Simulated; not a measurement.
# LaN (model cell, started as CsCl type): a soft mode frozen in

Which phase does LaN (model cell, started as CsCl type) fall into along its unstable mode, and how much energy does it gain?

Method: DFT PBEsol, scalar-relativistic, plane waves, PAW.

The structure was built from a prototype and need not be the compound's stable phase.

## 1. Starting point

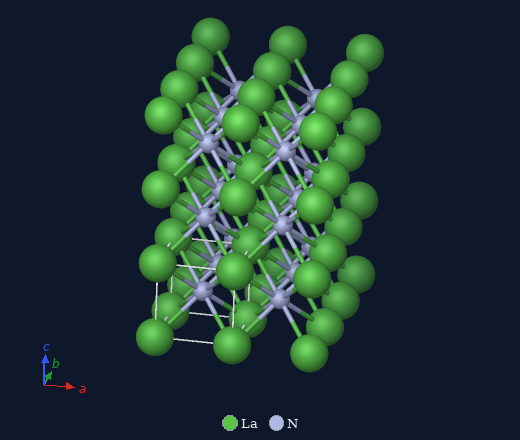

The starting structure, seen slightly off an axis (lanthanum green, nitrogen light blue). 2×3×3 cells are drawn. Some periodic images of atoms are drawn too.

## 2. The dispersion

The cell comes from relaxations at this level that are not shown. Stability and thermal properties need the whole zone. Linear response on a 4×4×4 q mesh gives force constants as far as a supercell of that size would.

input.yaml reads:

```yaml
crystal:
  lattice:
    - [3.1239275038, 0.0, 0.0]
    - [0.0, 3.1239275038, 0.0]
    - [0.0, 0.0, 3.1239275038]
  atoms:
    - { symbol: La, position: [0.0, 0.0, 0.0] }
    - { symbol: "N", position: [0.5, 0.5, 0.5] }
kpoints:
  mp_grid: { grid: [12, 12, 12] }
hamiltonian:
  xc: pbesol
scf:
  occupations: { method: methfessel_paxton, width: 0.15 }
output:
  eigenvalues: true
phonons:
  method: dfpt
  qmesh: [4, 4, 4]
  temperatures: { t_max: 1000, t_step: 50 }
  qpath:
    path:
      - [[0.0, 0.0, 0.0], [0.0, 0.5, 0.0], [0.5, 0.5, 0.0], [0.0, 0.0, 0.0], [0.5, 0.5, 0.5], [0.0, 0.5, 0.0]]
      - [[0.5, 0.5, 0.5], [0.5, 0.5, 0.0]]
    npoints: 10
```

Started as:

```sh
> dft run input.yaml --threads 4 --pin off --max-ram 7168MiB --backend cpu --events-out ev --progress --plain --runs-dir out
```

Numbers of over 12 decimals in the logs are rounded to 6 here.

Log:

```text
Engine: dft, aarch64-unknown-linux-gnu
Pseudopotentials: kind: paw
Pseudopotential: La, paw, valence charge 11, recommended cutoff 420 eV (normal), La.paw
Pseudopotential: N, paw, valence charge 5, recommended cutoff 420 eV (normal), N.paw
Functional definition: PBEsol
  exchange = pbesol_x
  correlation = pbesol_c
Crystal: 2 atoms, lattice volume = 30.486 Å³
Basis set: ecut = 420 eV, 619 PW (Γ), exchange–correlation on 48×48×48 points (8 copies of the dense FFT grid, shifted against one another)
Bands: 12, of which v1, the nominal top of the filled ones, is band 8 counted from 1 (7 counted from 0)
Symmetry: 48 space group operations
k-points: 84 of 1728
Non-local potential: La, projectors of the file, l = 0: 3, l = 1: 2, l = 2: 2, l = 3: 3
Non-local potential: N, projectors of the file, l = 0: 2, l = 1: 2, l = 2: 1
PAW form: soft (Blöchl's): semilocal exchange-correlation on the pseudo side does not see the compensation charge
PAW frozen core: La, regenerated for the run's functional, and the local potential with it (the file was generated under x = pbe(κ = 0.804, μ = 0.219515), c = pbe(β = 0.066725))
PAW frozen core: N, regenerated for the run's functional, and the local potential with it (the file was generated under x = pbe(κ = 0.804, μ = 0.219515), c = pbe(β = 0.066725))
PAW one-centre angular grid: La, 590 points (default); XC on 64 Gauss nodes
PAW one-centre angular grid: N, 110 points (default); XC on 64 Gauss nodes
Initial density: superposition of atomic densities (neutral atoms: chi_scale 0, normalization atom), corrected by the library's trained network
Initial wavefunctions: pseudopotential atomic-orbital guess
Functional: x = pbesol(κ = 0.804, μ = 0.123457), c = pbesol(β = 0.046)
SCF iter   1: F=—  HF=-6541.477024 eV  |F-HF|=—  |Δ(HF+E_count)|=         —  Δρ=1.12e-2  dr2=3.26e-2  ethr=1.77e-3  ⟨swp⟩=3.6  Hψ=4404  notcnv=0
preconditioner: auto → none  [metal: Δε(μ)=0.091 eV  Ē_g=11.782 eV  σ=0.150 eV  W_gap=0.46  n_scr=6 (ndim 8)  ℏωp=25.2 eV  f_vac=0.000  D(μ)=0.34/eV (n_scr^D=0)  sad-step TF]
SCF iter   2: F=—  HF=-6541.471891 eV  |F-HF|=—  |Δ(HF+E_count)|=   5.13e-3  S|Δr|=    0.00e0  Δρ=4.63e-3  dr2=4.78e-3  ethr=2.04e-4  ⟨swp⟩=1.0  Hψ=1691  notcnv=0
SCF iter   3: F=—  HF=-6541.471225 eV  |F-HF|=—  |Δ(HF+E_count)|=   6.66e-4  S|Δr|=    0.00e0  Δρ=1.03e-3  dr2=2.92e-4  ethr=2.99e-5  ⟨swp⟩=2.1  Hψ=1340  notcnv=0
SCF iter   4: F=—  HF=-6541.471186 eV  |F-HF|=—  |Δ(HF+E_count)|=   3.95e-5  S|Δr|=    0.00e0  Δρ=1.19e-4  dr2=2.85e-6  ethr=1.82e-6  ⟨swp⟩=2.0  Hψ=1582  notcnv=0
SCF iter   5: F=—  HF=-6541.471185 eV  |F-HF|=—  |Δ(HF+E_count)|=   5.32e-7  S|Δr|=    0.00e0  Δρ=1.74e-5  dr2=3.72e-8  ethr=1.78e-8  ⟨swp⟩=2.3  Hψ=1425  notcnv=0
SCF iter   6: F=—  HF=-6541.471185 eV  |F-HF|=—  |Δ(HF+E_count)|=   5.03e-7  S|Δr|=    0.00e0  Δρ=2.84e-6  dr2=1.48e-9  ethr=2.32e-10  ⟨swp⟩=2.4  Hψ=1654  notcnv=0
SCF iter   7: F=-6541.471185 eV  HF=-6541.471185 eV  |F-HF|=1.82e-12  |Δ(HF+E_count)|=  1.40e-10  S|Δr|=    0.00e0  Δρ=2.41e-7  dr2=4.75e-12  ethr=1.00e-12  ⟨swp⟩=5.5  Hψ=4885  notcnv=0
SCF 1 converged in 7 iterations: F = -6541.471185 eV  dr2 = 4.75e-12
  greatest PAW one-centre occupation: 0.971 electrons in one spin orbital (limit 2), on the La atom at site 0 (counted from 0), in its partial waves of l = 0
Initial density: read from a saved state, or passed on in memory by an earlier SCF of this step, an earlier step, the calling program or the single point that the run made first
iter 1 solved again at ethr=4.64e-8 eV; its pass at ethr=3.10e-3 eV (dr2=7.42e-6 eV) is discarded
SCF iter   1: F=—  HF=-6541.471185 eV  |F-HF|=—  |Δ(HF+E_count)|=         —  Δρ=2.83e-7  dr2=1.63e-11  ethr=4.64e-8  ⟨swp⟩=3.0  Hψ=7793  notcnv=0
eigensolver tolerance schedule: the retry pair's looser diagonalisation over-reported the residual by 455180.25 of it (diagonalisation noise at an unbounded share of the residual, at the tolerance the schedule requests for it); recorded, not acted on — ethr = c·dr2/N_el stays at c = 1.0e-1
preconditioner: auto → none  [insulator: Δε(μ)=0.136 eV  Ē_g=11.830 eV  σ=0.150 eV  W_gap=0.65  n_scr=6 (ndim 8)  ℏωp=25.2 eV  f_vac=0.000  D(μ)=0.27/eV (n_scr^D=0)  ε∞_Penn≈5.5]
SCF iter   2: F=—  HF=-6541.471185 eV  |F-HF|=—  |Δ(HF+E_count)|=   3.54e-7  S|Δr|=    0.00e0  Δρ=3.14e-7  dr2=1.08e-11  ethr=1.00e-12  ⟨swp⟩=3.0  Hψ=2355  notcnv=0
SCF iter   3: F=-6541.471185 eV  HF=-6541.471185 eV  |F-HF|=9.09e-13  |Δ(HF+E_count)|=  1.82e-12  S|Δr|=    0.00e0  Δρ=2.15e-7  dr2=4.05e-12  ethr=1.00e-12  ⟨swp⟩=2.0  Hψ=2000  notcnv=0
SCF 2 converged in 3 iterations: F = -6541.471185 eV  dr2 = 4.05e-12
phonons: the bands overlap, so this run is a metal and interpolates without the dipole-dipole term. If the crystal is really an insulator or semiconductor, its LO-TO splitting is missing
NSCF: frozen V_eff on 84 k-points
WARN: eigensolver did not converge in 2 slots of this pass, the one above among them; of largest residual over every band (k=22): 1 band(s) unlocked (lowest unlocked band 11, counted from 0; max residual 1.02e-3 eV among the unlocked bands, 1.02e-3 eV over every band); of lowest unlocked band (k=22): band 11
NSCF: frozen V_eff on 196 k-points
DFPT response loops at q = (0, 0, 0) (fractional): preconditioner auto → Kerker (q_TF=auto, 2.450 Å⁻¹) (partly filled bands, converged f_vac=0.000); β = 1.00, the filter's whole step (`scf.mixing.beta` (0.50) is not read by the response loops under this deck's `scf.mixing.preconditioner`; to damp them name `kerker` or `kerker_dos`, under which they read `scf.mixing.beta`, and type it under 1.00, their step now; both keys bind the ground state too); Broyden in place of MSR1
NSCF: frozen V_eff on 1176 k-points
DFPT response loops at q = (0, 0, 0.25) (fractional): mixed as the last ones told, above
NSCF: frozen V_eff on 686 k-points
DFPT response loops at q = (0, 0, -0.5) (fractional): mixed as the last ones told, above
NSCF: frozen V_eff on 2016 k-points
DFPT response loops at q = (0, 0.25, 0.25) (fractional): mixed as the last ones told, above
NSCF: frozen V_eff on 1176 k-points
DFPT response loops at q = (0, 0.25, -0.5) (fractional): mixed as the last ones told, above
NSCF: frozen V_eff on 686 k-points
DFPT response loops at q = (0, -0.5, -0.5) (fractional): mixed as the last ones told, above
NSCF: frozen V_eff on 1872 k-points
DFPT response loops at q = (0.25, 0.25, 0.25) (fractional): mixed as the last ones told, above
NSCF: frozen V_eff on 2016 k-points
DFPT response loops at q = (0.25, 0.25, -0.5) (fractional): mixed as the last ones told, above
NSCF: frozen V_eff on 1176 k-points
DFPT response loops at q = (0.25, -0.5, -0.5) (fractional): mixed as the last ones told, above
NSCF: frozen V_eff on 392 k-points
DFPT response loops at q = (-0.5, -0.5, -0.5) (fractional): mixed as the last ones told, above
SCF converged after 7 iterations
Stability not checked: this state was not tested for a lower state beside it, because cold or Methfessel-Paxton smearing, or corrected tetrahedra, fill the levels in a way that the test cannot read (fill_not_monotonic; see scf.lower_state_search)
Free energy (F): -6541.471185 eV
Harris-Foulkes:  -6541.471185 eV  (|F-HF|=1.82e-12)
Internal energy: -6541.472608 eV  (E = F + TS)
E sigma→0 (E₀):  -6541.471540 eV
Entropy (-TS):   0.001424 eV (0.712 meV/atom)
Fermi energy:    14.921077 eV
--- Per-component energies (eV) ---
  E_band       = 50.975435
  E_kinetic    = 323.447248
  E_local      = -293.873243  (includes V_loc(G=0)·N_el)
  E_nonlocal   = 145.008430
  E_hartree    = 93.558114
  E_xc         = -199.423980
  E_vxc        = -225.376360  (∫ρ·V_xc dr)
  E_paw        = -5452.353808  (= ΣΔE_a)
  E_vpaw       = -85.346963  (= ΣTr[D̂ρ^β])
  E_aug_tail   = 0.000086  (compensation charges beyond the density's cutoff)
  E_ewald      = -1158.033062
  E_core_change = 0.197608  (= ΣΔE_core)
  E_smearing   = 0.001424  (= −TS)
  E_closure    = 0.000000  (closes the sum)
  Σ components = -6541.471185   (vs F -6541.471185, Δ=0.00e0)
--- Band table (eV; the first three rows and the last of 84) ---
  k-point 0: bands = [... 4 lower, 2.5509, 14.2705, 14.2705, 15.1919, 15.1919, 15.1919, 18.2660, 18.2660]
  k-point 1: bands = [... 4 lower, 2.8653, 14.3280, 14.3415, 15.1119, 15.1119, 15.1761, 18.2300, 18.2748]
  k-point 2: bands = [... 4 lower, 3.4030, 13.8504, 14.4947, 14.8840, 14.8840, 15.8660, 18.1218, 18.3019]
  k-point 83: bands = [... 4 lower, 3.5976, 10.4495, 10.4495, 10.4495, 18.4435, 18.4435, 18.4435, 18.9011]
--- Phonons (Γ-DFPT): 2 representative perturbations + reference (Σ response iterations 6) ---
  ASR residual: 3.470e-4 → 0.000e0 eV/Å²; symmetrization residual: 1.331e-7 eV/Å²
  ASR residual per site (eV/Å²): 3.47e-4 3.62e-5
  Γ frequencies (cm⁻¹): -287.42 -287.42 -287.42 0.00 0.00 0.00
--- Phonons (arbitrary-q DFPT): 10 irreducible q on the 4×4×4 mesh ---
  q = [0.0000, 0.0000, 0.0000] (star 1, of the zone-centre solve; hermiticity 6.89e-8, symmetrization 8.72e-13): -287.42 -287.42 -287.42 -0.00 -0.00 0.00
  q = [0.0000, 0.0000, 0.2500] (star 6, 4 solved perturbations in 1848 linear systems a pass and spin channel, the states on 588 of 1728 k-point pairs; hermiticity 4.21e-8, symmetrization 1.85e-13): -136.86 -136.86 42.68 42.68 130.88 403.73
  q = [0.0000, 0.0000, -0.5000] (star 3, 4 solved perturbations in 1078 linear systems a pass and spin channel, the states on 343 of 1728 k-point pairs; hermiticity 3.49e-14, symmetrization 5.13e-14): -105.11 -105.11 161.51 163.82 163.82 494.83
  q = [0.0000, 0.2500, 0.2500] (star 12, 4 solved perturbations in 3108 linear systems a pass and spin channel, the states on 1008 of 1728 k-point pairs; hermiticity 7.81e-8, symmetrization 6.46e-14): -116.73 22.73 92.86 109.48 270.23 413.46
  q = [0.0000, 0.2500, -0.5000] (star 12, 6 solved perturbations on 588 of 1728 k-point pairs; hermiticity 4.90e-8, symmetrization 6.95e-15): -118.39 73.76 94.62 148.16 304.56 441.68
  q = [0.0000, -0.5000, -0.5000] (star 3, 4 solved perturbations in 1078 linear systems a pass and spin channel, the states on 343 of 1728 k-point pairs; hermiticity 9.01e-9, symmetrization 1.92e-14): -126.01 -95.39 132.91 132.91 371.56 371.56
  q = [0.2500, 0.2500, 0.2500] (star 8, 2 solved perturbations on 936 of 1728 k-point pairs; hermiticity 9.71e-8, symmetrization 1.34e-13): 74.56 81.21 81.21 293.23 293.23 380.62
  q = [0.2500, 0.2500, -0.5000] (star 12, 4 solved perturbations in 3108 linear systems a pass and spin channel, the states on 1008 of 1728 k-point pairs; hermiticity 2.61e-8, symmetrization 1.37e-13): 27.53 69.71 132.10 276.91 320.80 410.98
  q = [0.2500, -0.5000, -0.5000] (star 6, 4 solved perturbations in 1848 linear systems a pass and spin channel, the states on 588 of 1728 k-point pairs; hermiticity 2.45e-8, symmetrization 1.08e-13): 29.01 117.24 117.24 291.77 378.76 378.76
  q = [-0.5000, -0.5000, -0.5000] (star 1, 2 solved perturbations on 196 of 1728 k-point pairs; hermiticity 1.90e-13, symmetrization 9.88e-13): 105.91 105.91 105.91 395.48 395.48 395.48
  sum rule: each row above includes the acoustic sum rule's correction from the zone centre's row sums; it moved no ω² by more than (0.84 cm⁻¹)²
  mesh force constants: q→R imaginary residual 4.88e-19; ASR residual 3.470e-4 → 0.000e0 eV/Å²; symmetrization residual 6.217e-15 eV/Å²
  interpolated dispersion: 62 rows × 6 modes
  density of states and harmonic sums: on the 20×20×20 q-mesh, interpolated from the force constants of a 4×4×4 supercell (no non-analytic term)
  largest difference from the sums on the solved wave vectors: F 1.10e-1 eV, S 1.39e-4 and C_V 3.91e-5 eV/K
  zero-point energy: 0.065076 eV/cell   skipped modes (ω ≤ 0): 361, of them read as no rigid motion or as one in doubt: 358 (1.181e0 modes/cell left out, lowest -287.42 cm⁻¹)   left out of the sums: 1.97e-1 of the cell's modes: C_V's classical limit lies that fraction below 3 k_B per atom; for a crystal, a wire or a layer, F and S can be off by more, and a phonons.interpolated_qmesh denser along its periods is the remedy for the sampling
```

It took 4.6 min on 4 threads of Arm Neoverse N1, shared host; peak memory 1.4 GiB; 18 min of CPU time.

Numbers from this step:

```
volume per atom                                         : 15.24 Å³
gap on the k-mesh                                       : 0 eV
sum-rule residual before enforcement                    : 3.47e-4 eV/Å²
lowest frequency on the path                            : -287.4 cm⁻¹
point group                                             : m-3m
highest frequency on the path or at a solved wavevector : 494.8 cm⁻¹
highest optical mode at the zone centre (no LO-TO term) : -287.4 cm⁻¹
lowest optical zone-centre mode                         : -287.4 cm⁻¹
lowest mode on the q mesh (acoustic modes at Γ apart)   : -287.4 cm⁻¹
```

Frequencies (cm⁻¹) solved at each irreducible wavevector; negative means imaginary. Frequencies by wavevector, by row:

```csv
q in reciprocal lattice units,star,mode 1,mode 2,mode 3,mode 4,mode 5,mode 6
0 0 0,1,-287.4,-287.4,-287.4,0,0,0
0 0 0.25,6,-136.9,-136.9,42.7,42.7,130.9,403.7
0 0 -0.5,3,-105.1,-105.1,161.5,163.8,163.8,494.8
0 0.25 0.25,12,-116.7,22.7,92.9,109.5,270.2,413.5
0 0.25 -0.5,12,-118.4,73.8,94.6,148.2,304.6,441.7
0 -0.5 -0.5,3,-126,-95.4,132.9,132.9,371.6,371.6
0.25 0.25 0.25,8,74.6,81.2,81.2,293.2,293.2,380.6
0.25 0.25 -0.5,12,27.5,69.7,132.1,276.9,320.8,411
0.25 -0.5 -0.5,6,29,117.2,117.2,291.8,378.8,378.8
-0.5 -0.5 -0.5,1,105.9,105.9,105.9,395.5,395.5,395.5
```

Interpolated from a 4×4×4 q mesh. The phonon branches at the labelled points (cm⁻¹):

```csv
point,branch 1,branch 2,branch 3,branch 4,branch 5,branch 6
Γ,-287,-287,-287,0,0,0
X,-105,-105,162,164,164,495
M,-126,-95,133,133,372,372
Γ,-287,-287,-287,0,0,0
R,106,106,106,396,396,396
X,-105,-105,162,164,164,495
jump to R,106,106,106,396,396,396
M,-126,-95,133,133,372,372
```

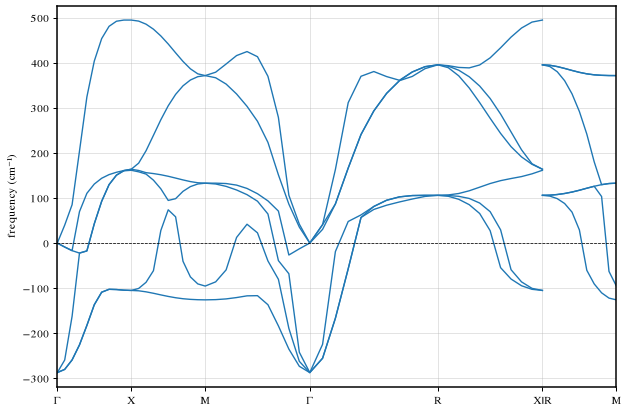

Phonon branches along the path.

Symmetry leaves 10 wavevectors to solve. The lowest mode among them, the acoustic zeros apart, lies at Γ and is imaginary, 287.4i cm⁻¹, so the energy falls along it.

## 3. The mode frozen in, largest atomic shift 0 Å

The mode followed lies at Γ with frequency 287.4i cm⁻¹ and is 3-fold degenerate, the softest among the wavevectors solved. At small amplitude the distorted cell has space group no. 160 by a symmetry search on the positions. The undistorted cell that holds it gives the zero of energy on the same k mesh.

input.yaml, the sections that differ from step 2:

```yaml
output:
  forces: true
  stress: true
  eigenvalues: true
# crystal, kpoints, hamiltonian, scf: as in step 2
# phonons: removed
```

Log:

```text
[...]
Crystal: 2 atoms, lattice volume = 30.486 Å³
Basis set: ecut = 420 eV, 619 PW (Γ), exchange–correlation on 48×48×48 points (8 copies of the dense FFT grid, shifted against one another)
Bands: 12, of which v1, the nominal top of the filled ones, is band 8 counted from 1 (7 counted from 0)
Symmetry: 48 space group operations
[...]
k-points: 84 of 1728
[...]
--- Band table (eV; the first three rows and the last of 84) ---
  k-point 0: bands = [... 4 lower, 2.5509, 14.2705, 14.2705, 15.1918, 15.1918, 15.1918, 18.2660, 18.2660]
  k-point 1: bands = [... 4 lower, 2.8653, 14.3280, 14.3415, 15.1119, 15.1119, 15.1761, 18.2300, 18.2748]
  k-point 2: bands = [... 4 lower, 3.4030, 13.8504, 14.4947, 14.8840, 14.8840, 15.8660, 18.1218, 18.3019]
  k-point 83: bands = [... 4 lower, 3.5975, 10.4494, 10.4494, 10.4494, 18.4435, 18.4435, 18.4435, 18.9011]
[key lines of the parts left out:]
SCF converged after 6 iterations
Free energy (F): -6541.471185 eV
Fermi energy:    14.921066 eV
P = ⅓ Tr σ = 0.0057 GPa (0.057 kbar)
```

Elapsed: 1.2 s, on 4 threads; peak memory 0.33 GiB.

This step gave:

```yaml
pressure: 0.005674 GPa
energy_from_the_undistorted_cell: 0 meV/atom
```

The run ends at a pressure of 0.01 GPa.

## 4. The mode frozen in, largest atomic shift 0.32 Å

The atoms are moved along the unstable eigenvector, the largest shift by 0.32 Å, with the cell fixed.

input.yaml, the sections that differ from step 3:

```yaml
crystal:
  lattice:
    - [3.1239275038, 0.0, 0.0]
    - [0.0, 3.1239275038, 0.0]
    - [0.0, 0.0, 3.1239275038]
  atoms:
    - { symbol: La, position: [-0.005963678, 0.005963678, 0.005963678] }
    - { symbol: "N", position: [0.5591409647, 0.4408590353, 0.4408590353] }
# kpoints, hamiltonian, scf, output: as in step 3
```

Log:

```text
[...]
Crystal: 2 atoms, lattice volume = 30.486 Å³
Basis set: ecut = 420 eV, 619 PW (Γ), exchange–correlation on 48×48×48 points (8 copies of the dense FFT grid, shifted against one another)
Bands: 12, of which v1, the nominal top of the filled ones, is band 8 counted from 1 (7 counted from 0)
Symmetry: 6 space group operations
[...]
k-points: 189 of 1728 (time reversal used)
[...]
--- Band table (eV; the first three rows and the last of 189) ---
  k-point 0: bands = [... 4 lower, 2.9385, 13.3507, 13.3507, 15.0902, 16.1204, 16.1204, 18.3578, 18.3578]
  k-point 1: bands = [... 4 lower, 3.1920, 13.3925, 13.4488, 14.9828, 16.0591, 16.0874, 18.3297, 18.3669]
  k-point 2: bands = [... 4 lower, 3.6595, 13.3570, 13.5051, 14.7830, 15.8895, 16.3180, 18.2343, 18.3938]
  k-point 188: bands = [... 4 lower, 3.3084, 10.4567, 10.4567, 10.9409, 18.5447, 18.5566, 18.5566, 18.9159]
[key lines of the parts left out:]
SCF converged after 6 iterations
Free energy (F): -6541.538894 eV
Fermi energy:    15.263750 eV
P = ⅓ Tr σ = 4.4547 GPa (44.547 kbar)
```

Wall time 3.2 s (4 threads); peak memory 0.4 GiB.

Numbers from this step:

| Property | Result |
| --- | --- |
| pressure | 4.455 GPa |
| gap on the k-mesh | 0.4002 eV |
| energy from the undistorted cell | -33.71 meV/atom |

The energy, extrapolated to zero smearing, is -33.71 meV/atom against the undistorted cell.

The run ends at a pressure of 4.45 GPa, with forces up to 0.037 eV/Å.

## 5. Energy along the mode, all amplitudes (two of the runs are shown above)

An imaginary frequency means negative curvature, so the energy should fall and then rise again as anharmonic terms take over.

This step gave:

```
depth at the lowest point sampled  : 33.71 meV/atom
largest atomic shift at that point : 0.32 Å
```

The energy from the parent by largest atomic shift:

```csv
largest atomic shift (Å),energy from the parent (meV/atom)
0.000,0
0.040,-1.80
0.080,-6.36
0.140,-15.5
0.220,-27.5
0.320,-33.7
0.450,-8.51
0.600,113
```

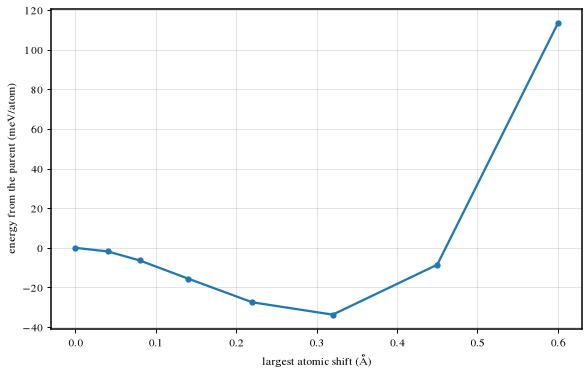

Energy from the parent, plotted against largest atomic shift.

Displacement at unit largest shift by atom:

```csv
atom,x (Å),y (Å),z (Å),size
La1,-0.058,0.058,0.058,0.100
N2,0.577,-0.577,-0.577,0.999
```

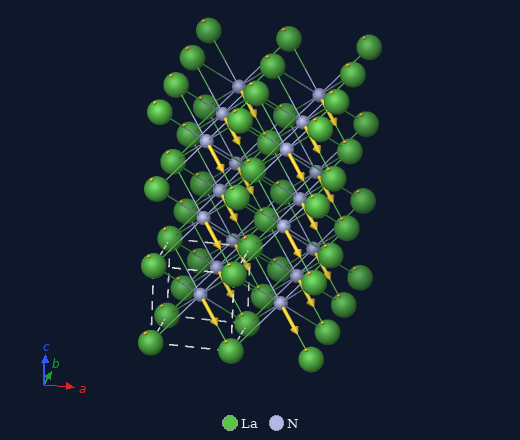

Displacement at unit largest shift as arrows, the longest 0.999 Å. 2×3×3 cells are drawn. Some periodic images of atoms are drawn too.

The lowest of the steps tried is at 0.32 Å, 33.7 meV/atom below the parent; the bottom of the well need not coincide with a step.

(Continued in part 2 of 3.)

[Logs are printed without paths, hosts, clocks, repeated set-up lines and the standing remarks that a program may print on its own settings, such as how far it seeks lower states.]

[Hosts, paths, dates, database ids (printed as entryN), source tags and the programs' standing remarks are cut or masked in the printed files.]
